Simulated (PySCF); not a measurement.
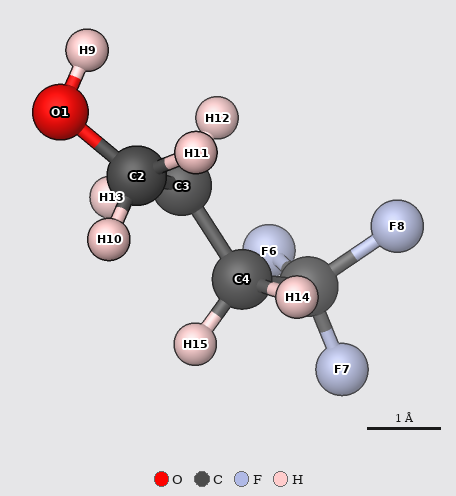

Figure 1. The structure (ball-and-stick view, seen at a tilt; atoms are numbered from 1 in the order of the input).

# NMR shielding calculation of C$_{4}$H$_{7}$F$_{3}$O

System: C$_{4}$H$_{7}$F$_{3}$O (4,4,4-trifluoro-1-butanol), SMILES OCCCC(F)(F)F.
Method: GIAO KT2/pcSseg-1 NMR shielding, non-relativistic, gas phase (PySCF 2.14.0).

The geometry comes from this level: GFN2-xTB, MD frame at 2005.5 fs, 600 K. Figures and captions count atoms from 1; the log counts them from 0 in places.

The program's output:
```
coarse grid: 13032 points
cycle   1  E = -538.4810106520  dE =  1.000e+00  |g| = 1.322e+00  |ddm| = 3.236e+00
cycle   2  E = -537.5787949651  dE =  9.022e-01  |g| = 2.657e+00  |ddm| = 3.251e+00
cycle   3  E = -538.7606797980  dE = -1.182e+00  |g| = 2.672e-01  |ddm| = 2.579e+00
cycle   4  E = -538.7714775366  dE = -1.080e-02  |g| = 1.487e-01  |ddm| = 2.916e-01
cycle   5  E = -538.7749360683  dE = -3.459e-03  |g| = 3.647e-02  |ddm| = 1.014e-01
cycle   6  E = -538.7751822573  dE = -2.462e-04  |g| = 1.144e-02  |ddm| = 3.555e-02
cycle   7  E = -538.7752060387  dE = -2.378e-05  |g| = 3.353e-03  |ddm| = 9.541e-03
cycle   8  E = -538.7752079796  dE = -1.941e-06  |g| = 7.178e-04  |ddm| = 3.079e-03
final grid: 128456 points
cycle   9  E = -538.9449958129  dE = -2.031e-04  |g| = 4.367e-02  |ddm| = 5.691e-02
cycle  10  E = -538.9442669134  dE =  7.289e-04  |g| = 7.945e-02  |ddm| = 7.036e-02
cycle  11  E = -538.9452881961  dE = -1.021e-03  |g| = 5.087e-03  |ddm| = 4.783e-02
cycle  12  E = -538.9452927727  dE = -4.577e-06  |g| = 1.014e-03  |ddm| = 4.194e-03
cycle  13  E = -538.9452929193  dE = -1.466e-07  |g| = 3.620e-04  |ddm| = 8.405e-04
cycle  14  E = -538.9452929435  dE = -2.421e-08  |g| = 8.888e-05  |ddm| = 3.484e-04
cycle  15  E = -538.9452929448  dE = -1.260e-09  |g| = 2.893e-05  |ddm| = 7.945e-05
cycle  16  E = -538.9452929449  dE = -1.382e-10  |g| = 7.973e-06  |ddm| = 2.604e-05
```

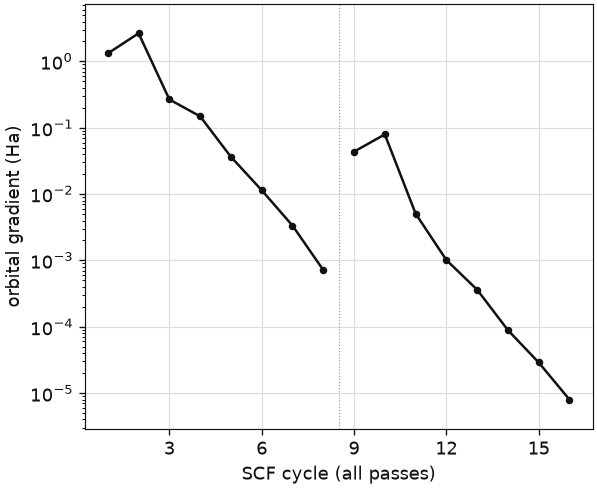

Figure 2. Convergence of the self-consistent field: orbital gradient against the SCF cycle. The dotted line marks the change from a coarse to the final integration grid. The first 8 cycles use a coarse grid, the final grid takes over at cycle 9, and the field converges after 16 cycles in all.

```
converged SCF energy = -538.9452929449

GIAO shielding tensors (ppm)
atom      isotropic    diamagn.    paramagn.     s11        s22        s33       span
  0 O      283.543     379.896     -96.353    260.736    293.600    296.292     35.556
  1 C      120.032     243.994    -123.962     85.719    111.584    162.793     77.074
  2 C      141.461     249.293    -107.832    121.506    143.506    159.370     37.864
  3 C      145.525     252.453    -106.928    125.653    135.311    175.611     49.957
  4 C       40.084     242.183    -202.098     26.714     45.566     47.973     21.258
  5 F      209.104     471.552    -262.448     98.492    204.300    324.520    226.028
  6 F      235.608     472.334    -236.725    172.749    263.615    270.461     97.712
  7 F      157.629     475.705    -318.076      4.885     91.741    376.262    371.378
  8 H       31.802      28.675       3.127     22.835     30.463     42.109     19.275
  9 H       28.151      31.373      -3.222     22.838     29.963     31.653      8.815
 10 H       26.927      30.498      -3.571     21.735     28.328     30.718      8.982
 11 H       28.710      29.548      -0.838     25.419     29.275     31.437      6.018
 12 H       26.252      26.091       0.161     22.847     25.925     29.983      7.136
 13 H       28.669      32.770      -4.101     24.944     28.939     32.124      7.181
 14 H       28.764      32.282      -3.518     24.936     28.499     32.857      7.922
```

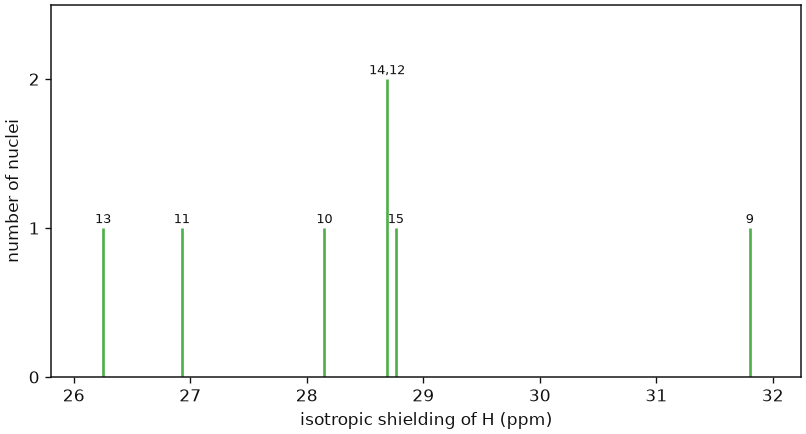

Figure 3. Isotropic shieldings of the hydrogen nuclei in this fixed geometry, labelled by atom number; shielding grows to the right, so chemical shift grows to the left. The least shielded is H13 (26.3 ppm), the most shielded H9 (31.8 ppm).

This output came from the following input.

Input:
```
{"job": {"kind": "nmr", "xc": "KT2", "basis": "pcSseg-1", "pop": false}, "charge": 0, "multiplicity": 1}
O     -2.540511     2.132061     1.641904
C     -1.567613     1.260393     1.235771
C     -0.152964     1.791175     1.252060
C      0.732221     0.891458     0.383483
C      2.271926     1.186750     0.553213
F      2.628033     2.509650     0.718064
F      3.040379     0.727402    -0.334997
F      2.838708     0.611471     1.793422
H     -2.347036     2.311086     2.550622
H     -1.964866     0.888351     0.315511
H     -1.604880     0.339684     1.890237
H      0.214563     2.031794     2.270998
H     -0.205875     2.911476     0.677693
H      0.726641    -0.226945     0.505577
H      0.424360     0.937122    -0.675662
```

The first line tells a small driver script what to run in PySCF; the rest is the geometry in Å.

Launched with:
```bash
OMP_NUM_THREADS=1 python <driver script> task.json out
```

Key numbers:

```tsv
quantity	value
outcome	converged
total energy	−538.945293 hartree
HOMO	−6.63 eV
LUMO	0.02 eV
dipole moment	1.91 D
isotropic shielding, O	283.5 ppm
isotropic shielding, C	40.1 to 145.5 ppm
isotropic shielding, F	157.6 to 235.6 ppm
isotropic shielding, H	26.3 to 31.8 ppm
hardware	1 CPU thread, shared host
wall time	32 s
peak memory	0.68 GiB
```

Hardware: one thread of Arm Neoverse V1. The machine was shared with other jobs.
